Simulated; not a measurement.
```xyz
13

N    -0.5750   -2.2153    0.5654
C    -0.2478    1.1415   -0.1070
C     0.1697    0.6094   -1.4332
H    -1.3147    1.3147    0.0236
C     0.5672    1.3995    0.9080
H     0.1961    1.7822    1.8518
H     1.6391    1.2445    0.8260
H    -0.2682   -1.2963    0.8666
H     0.2377   -2.8193    0.5751
H    -1.2115   -2.5641    1.2715
H    -0.1497    1.2762   -2.2400
H     1.2536    0.4911   -1.4931
H    -0.2966   -0.3640   -1.6145
```

The product side of a reaction path; geometry: PBE0-D4/def2-TZVP.

All numbers below come from an electronic-structure code, RKS PBE0-D4/def2-TZVPP.

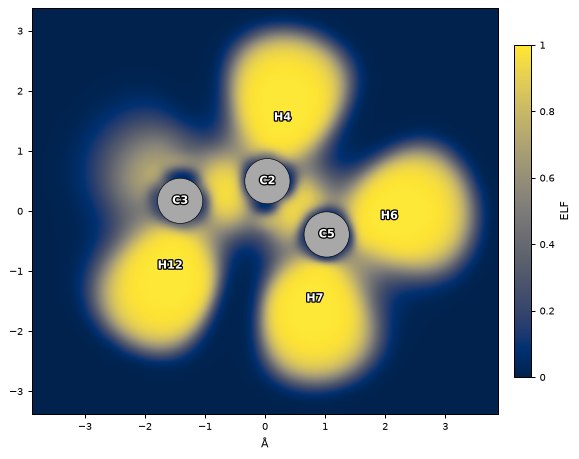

NH₃···C₃H₆. Electron localisation function on the plane of atoms C3, C2 and C5. Grey discs cover the atomic cores.

Interpret the plot.

- The section cuts through C and H sites.
- C–C (1.33 Å): the ELF peaks at about 0.90 between the atoms; a short, multiple covalent bond.
- C–C (1.49 Å): the ELF peaks at about 0.95 between the atoms, as expected for localised, covalent bonding.
- C–H (1.08 Å): the ELF climbs to about 1 towards the hydrogen, as it does in any bond to H; an ordinary covalent bond to hydrogen.

Time and hardware: the PBE0-D4/def2-TZVPP run behind this (13 atoms in its input) took 1.6 s on 4 threads of Arm Neoverse V2. Launch command: `dft run in.yaml --threads 4 --pin off --events-out ev --progress --plain --max-ram 9574MiB`. The host was shared, and the program was a development build.
